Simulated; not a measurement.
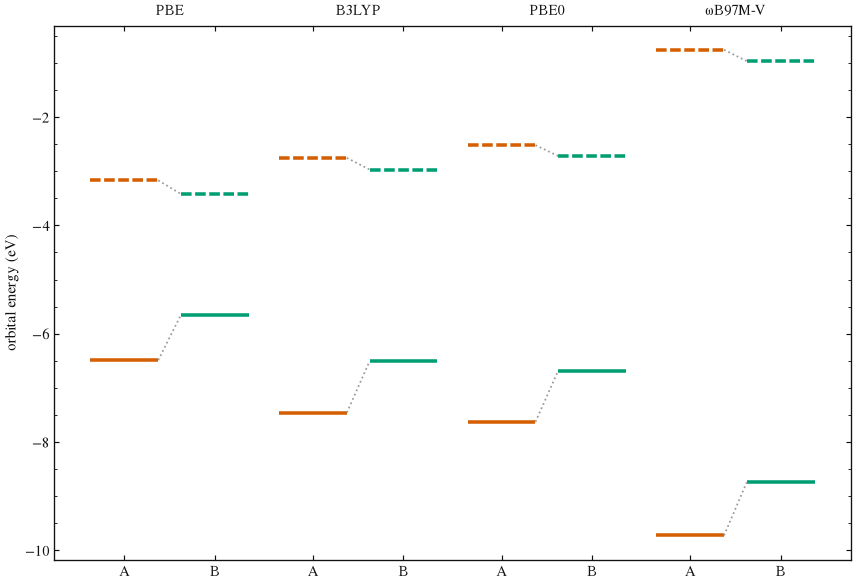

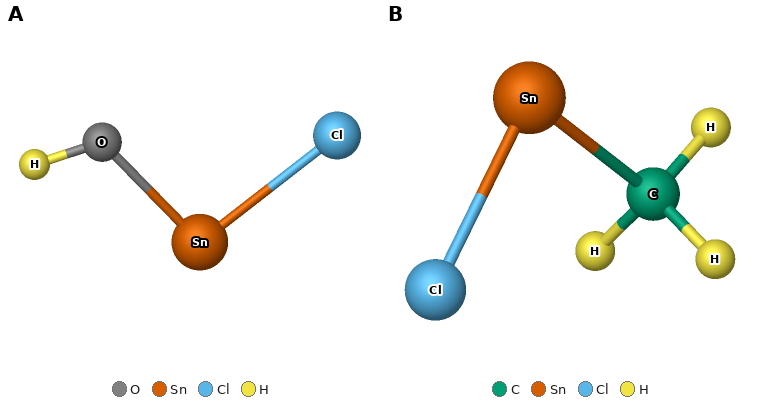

One change: A, SnHOCl (SMILES [OH][Sn][Cl]), becomes B, CH₃ClSn (SMILES [CH3][Sn][Cl]). OH on Sn is replaced by CH₃. HOMO (solid) and LUMO (dashed) computed in def2-TZVPP at PBE0-D4/def2-TZVP geometries, both minima by their frequencies, gas phase.

What does the change do to HOMO and LUMO?

Answer. PBE: the HOMO rises by 0.83 eV, the LUMO falls by 0.25 eV, and the separation goes from 3.32 to 2.23 eV. B3LYP: the HOMO rises by 0.95 eV, the LUMO falls by 0.22 eV, and the separation goes from 4.70 to 3.54 eV. PBE0: the HOMO rises by 0.94 eV, the LUMO falls by 0.20 eV, and the separation goes from 5.11 to 3.97 eV. ωB97M-V: the HOMO rises by 0.98 eV, the LUMO falls by 0.21 eV, and the separation goes from 8.97 to 7.78 eV.

Do the functionals agree on the effect?

Answer. They agree on the direction for both levels; the HOMO shift lies between 0.83 and 0.98 eV and the LUMO shift between −0.25 and −0.20 eV, while the separations themselves differ by up to 5.6 eV between functionals.

Caveats: core potentials past krypton; spin-orbit coupling is left out, and with Sn it can shift these values.
